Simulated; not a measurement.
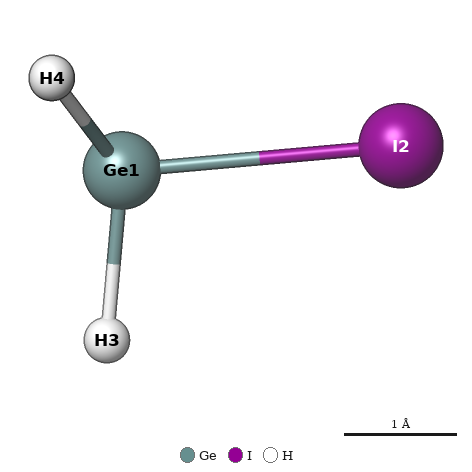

Simulated data, not a measurement (program: the program).

Numbered structure. Charge 0, doublet. Geometry: moved along internal coordinates away from the minimum.

Which atoms are bonded, and how long are the bonds?

| bond | length (Å) |
| --- | --- |
| Ge1–I2 | 2.509 |
| Ge1–H3 | 1.546 |
| Ge1–H4 | 1.664 |

Run time: the PBE-D4/def2-TZVPP run behind this (4 atoms in its input) took 1.4 s of wall time on 4 threads (processor not recorded). The program was a development build.
